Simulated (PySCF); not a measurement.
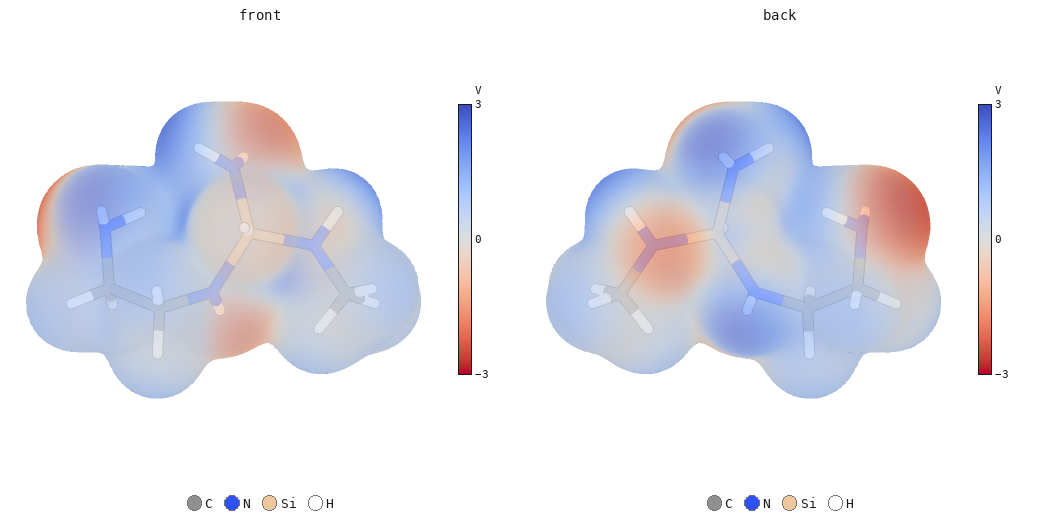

*C$_{3}$H$_{14}$N$_{4}$Si. The molecular electrostatic potential painted on the density surface at 0.004 e/bohr³, seen from the front and from behind; red is negative and blue positive.*

Geometry: GFN2-xTB.

Theory: PBE0/pcSseg-1, SCF density, gas phase, non-relativistic (PySCF 2.14.0).

```xyz
22

C     3.2041   -0.2606   -0.0594
N     2.2251    0.7877    0.0825
Si    0.6388    0.5011    0.6816
N    -0.0080    2.1026    0.7763
N     0.0274   -0.6998   -0.3922
C    -1.1664   -1.4800   -0.2045
C    -2.4121   -0.8583   -0.8687
N    -2.7766    0.4480   -0.3537
H     2.6958   -1.1733   -0.3595
H     3.9336    0.0067   -0.8284
H     3.7454   -0.4624    0.8721
H     2.6510    1.6483    0.3881
H     0.4379   -0.0480    2.0270
H    -0.9268    2.2639    1.1498
H     0.2119    2.7833    0.0693
H     0.3153   -0.6678   -1.3586
H    -1.3428   -1.5663    0.8708
H    -1.0185   -2.4893   -0.6094
H    -2.2329   -0.7492   -1.9424
H    -3.2638   -1.5297   -0.7293
H    -2.9571    0.3818    0.6437
H    -1.9916    1.0808   -0.4738
```

Question: Which sites attract a positive test charge, and which a negative one?

Answer: A positive charge is drawn to the negative regions and a negative charge to the positive ones. The most negative region (about −2.3 V) lies over N8, the most positive (about +2.0 V) over H14 and H15. N8 is a likely acceptor of a hydrogen bond.

Question: How polar is the molecule by this calculation?

Answer: Its dipole moment is 1.02 D.

The PBE0/pcSseg-1 NMR shielding run behind this (22 atoms in its input) needed 59 s of wall time on one thread of Arm Neoverse V1, with a peak memory of 1 GiB. The host was shared with other jobs.
